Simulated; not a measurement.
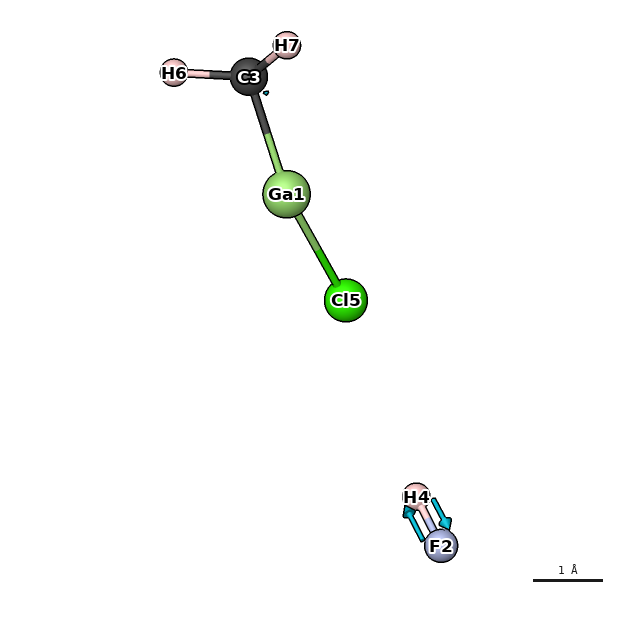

Arrows show the forces on the atoms, 1 Å of arrow for 1 eV/Å; forces under a tenth of the largest aren't drawn. Level of theory: PBE0-D4/def2-SVP.

Along which bond is the force strongest?

F2–H4, now 0.933 Å: the forces pull its atoms together, so a first step downhill shortens it.

List the force components in the frame of the picture (x right, y up, z towards the viewer), in eV/Å.

```tsv
atom	Fx	Fy	Fz
Ga1	0.00	0.01	0.00
F2	−0.27	0.53	−0.36
C3	0.02	−0.08	−0.01
H4	0.24	−0.46	0.38
Cl5	0.00	−0.01	−0.01
H6	0.00	0.00	−0.01
H7	0.00	0.00	0.00
```

Run time: the PBE0-D4/def2-SVP run behind this (7 atoms in its input) took 32 s of wall time on 4 threads of Arm Neoverse V1. The host was shared, and the program was a development build.
